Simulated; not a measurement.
# Foreign atoms in BN: formation energies and levels

Foreign atoms in BN (P6₃mc): K on a B site (K_B); Si on a B site (Si_B); Ge on a B site (Ge_B); Ti on a B site (Ti_B); Cu on a B site (Cu_B); Tl on a B site (Tl_B). All were run with r²SCAN. Each line is the lowest formation energy of one defect, its slope the charge, its dots the transition levels. Chemical potentials are those of the pure elements.

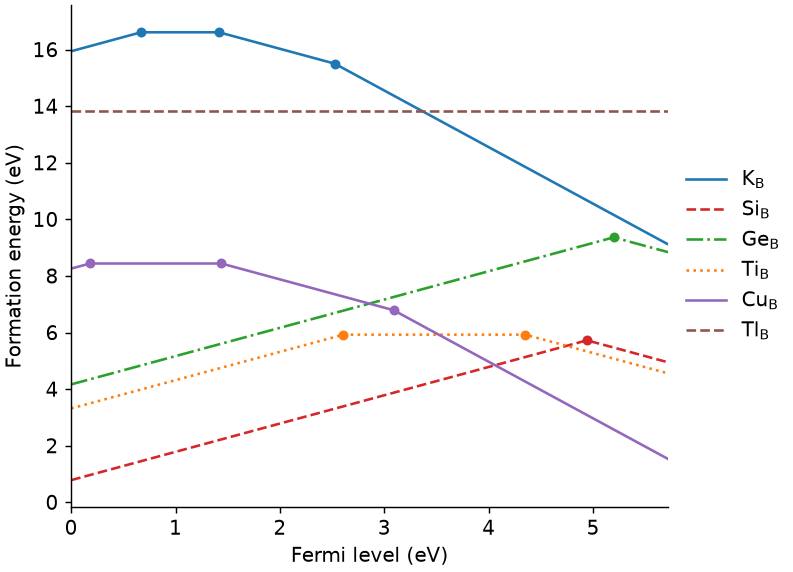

K_B, Si_B, Ge_B and Ti_B can act either way, depending on the Fermi level.

| defect | charge states | transition levels above the valence edge (eV) |
| --- | --- | --- |
| K_B | +1 to −2 | +1/0 at 0.67, 0/−1 at 1.42 and −1/−2 at 2.52 |
| Si_B | +1 to −1 | +1/−1 at 4.94 |
| Ge_B | +1 to −1 | +1/−1 at 5.20 |
| Ti_B | +1 to −1 | +1/0 at 2.61 and 0/−1 at 4.35 |
| Cu_B | +1 to −2 | +1/0 at 0.18, 0/−1 at 1.44 and −1/−2 at 3.09 |
| Tl_B | 0 to −2 | none, 0 throughout |

Charged states carry finite-size corrections of up to 0.85 eV. Levels within about 0.2 eV of a band edge can't be told from shallow ones in a cell of 128 atoms. The gap is 5.72 eV in r²SCAN, as a rule still less than the measured one. Compounds of the foreign elements can set lower chemical potentials, which raises each defect's energy by an amount of its own and leaves its levels alone; so compare slopes and levels rather than heights.

Unless a measurement is named, the values are calculated.

Wall times in the study that this comes from, which may hold more runs than are used here, on shared hosts:

| run | level | formula | atoms | charge | k-mesh | cutoff | hardware | runs | wall time |
| --- | --- | --- | --- | --- | --- | --- | --- | --- | --- |
| relaxation of atoms | r2SCAN | various | 16 to 128 | -2 to +1 | 1×1×1 to 2×2×2 | 500 eV | 4 threads of Arm Neoverse V1 | 9 | 4.2 s to 8.6 min each |
| relaxation of atoms | r2SCAN, spin-polarised | KB63N64; SiB63N64; TiB63N64 | 128 | -1 to +1 | 1×1×1 | 500 eV | 4 threads of Arm Neoverse V1 | 7 | 11 to 35 min each |
| SCF and bands | r2SCAN | BN | 4 | 0 | 12×12×7 | 500 eV | 4 threads of Arm Neoverse V1 | 6 | 5 to 6.2 s each |
| SCF, from a saved state | r2SCAN | KB63N64; SiB63N64; TiB63N64 | 128 | -2 to +1 | 2×2×2 | 500 eV | 4 threads of Arm Neoverse V1 | 10 | 3.5 to 5 min each |
| SCF and fields at the nuclei, from a saved state | r2SCAN, spin-polarised | KB63N64; SiB63N64; TiB63N64 | 128 | -1 to +1 | 2×2×2 | 500 eV | 4 threads of Arm Neoverse V1 | 7 | 8 to 11 min each |
| SCF | r2SCAN | BN | 16 | 0 | 4×4×4 | 500 eV | 4 threads of Arm Neoverse V1 | 3 | 5.9 to 7.1 s each |
| place-levels (post-processing) | r2SCAN | KB63N64; SiB63N64; TiB63N64 | 128 | 0 | – | – | 4 threads of Arm Neoverse V1 | 3 | 0.55 to 1.2 s each |
| SCF, from a saved state | r2SCAN, spin-polarised | SiB63N64; TiB63N64 | 128 | 0 | 2×2×2 | 500 eV | 4 threads of Arm Neoverse V1 | 5 | 7.5 to 35 min each |
| relaxation of atoms | r2SCAN | GeB63N64; BN; CuB63N64 | 16 to 128 | -2 to +1 | 1×1×1 to 2×2×2 | 500 eV | 4 threads of Arm Neoverse V2 | 6 | 3.4 s to 9 min each |
| relaxation of atoms | r2SCAN, spin-polarised | GeB63N64; CuB63N64 | 128 | -1 to +1 | 1×1×1 | 500 eV | 4 threads of Arm Neoverse V2 | 5 | 6.8 to 16 min each |
| SCF and bands | r2SCAN | BN | 4 | 0 | 12×12×7 | 500 eV | 4 threads of Arm Neoverse V2 | 4 | 4.1 to 4.2 s each |
| SCF, from a saved state | r2SCAN | GeB63N64; CuB63N64 | 128 | -2 to +1 | 2×2×2 | 500 eV | 4 threads of Arm Neoverse V2 | 8 | 2 to 3.5 min each |
| SCF, from a saved state | r2SCAN, spin-polarised | GeB63N64 | 128 | 0 | 2×2×2 | 500 eV | 4 threads of Arm Neoverse V2 | 2 | 4.7 to 6.4 min each |
| SCF and fields at the nuclei, from a saved state | r2SCAN, spin-polarised | GeB63N64; CuB63N64 | 128 | -1 to +1 | 2×2×2 | 500 eV | 4 threads of Arm Neoverse V2 | 5 | 6.1 to 7.8 min each |
| SCF | r2SCAN | BN | 16 | 0 | 4×4×4 | 500 eV | 4 threads of Arm Neoverse V2 | 2 | 4.6 s each |
| place-levels (post-processing) | r2SCAN | GeB63N64; CuB63N64 | 128 | 0 | – | – | 4 threads of Arm Neoverse V2 | 2 | 0.41 to 0.77 s each |
| relaxation of atoms | r2SCAN | TlB63N64; BN | 16 to 128 | -2 to 0 | 1×1×1 to 2×2×2 | 500 eV | 4 threads of Intel Xeon Platinum 8259CL at 2.50GHz (Skylake/Cascade Lake) | 3 | 7 s to 9.1 min each |
| relaxation of atoms | r2SCAN, spin-polarised | TlB63N64 | 128 | -1 to +1 | 1×1×1 | 500 eV | 4 threads of Intel Xeon Platinum 8259CL at 2.50GHz (Skylake/Cascade Lake) | 4 | 8.6 to 18 min each |
| SCF and bands | r2SCAN | BN | 4 | 0 | 12×12×7 | 500 eV | 4 threads of Intel Xeon Platinum 8259CL at 2.50GHz (Skylake/Cascade Lake) | 2 | 6.6 to 7 s each |
| SCF, from a saved state | r2SCAN | TlB63N64 | 128 | -2 to 0 | 2×2×2 | 500 eV | 4 threads of Intel Xeon Platinum 8259CL at 2.50GHz (Skylake/Cascade Lake) | 6 | 2.4 to 3 min each |
| SCF and fields at the nuclei, from a saved state | r2SCAN, spin-polarised | TlB63N64 | 128 | -1 to +1 | 2×2×2 | 500 eV | 4 threads of Intel Xeon Platinum 8259CL at 2.50GHz (Skylake/Cascade Lake) | 4 | 6.5 to 10 min each |
| SCF | r2SCAN | BN | 16 | 0 | 4×4×4 | 500 eV | 4 threads of Intel Xeon Platinum 8259CL at 2.50GHz (Skylake/Cascade Lake) | 1 | 7.9 s |
| place-levels (post-processing) | r2SCAN | TlB63N64 | 128 | 0 | – | – | 4 threads of Intel Xeon Platinum 8259CL at 2.50GHz (Skylake/Cascade Lake) | 1 | 1.8 s |

Each time is that of one step. Some steps read the files of earlier runs, which need not all be listed here.
